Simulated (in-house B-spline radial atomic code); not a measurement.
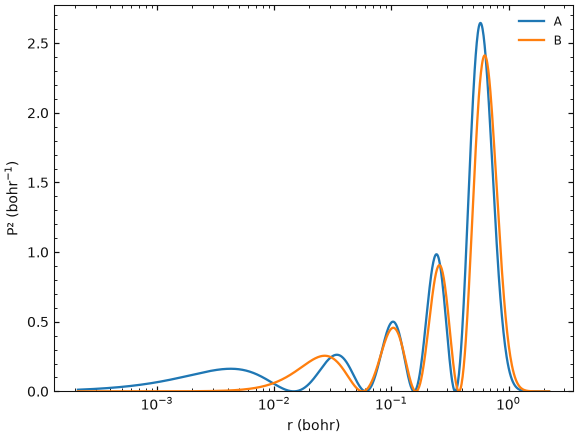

The americium ion Am³⁰⁺ in the configuration [Kr] 4d10 4f14 5s2 5p3 (high spin). All numbers are computed, not measured: scalar-relativistic (spin-free one-electron X2C) LC-wPBE, spin-polarised, spherical density, exact exchange averaged over the configuration, Fermi nucleus, basis-set limit (an in-house B-spline radial code). Radial functions and radii carry no picture-change correction.

The plot shows the radial probability densities P² of 5p up and 5s up.

> Which curve belongs to which orbital?

A is 5s up; B is 5p up. 5s up: outer maximum at 0.577 bohr, ⟨r⟩ = 0.585 bohr, 4 nodes, eigenvalue −1114 eV; 5p up: outer maximum at 0.626 bohr, ⟨r⟩ = 0.633 bohr, 3 nodes, eigenvalue −979.1 eV.

Run time: the calculation behind this needed 1.6 s of wall time on one thread (processor not recorded).
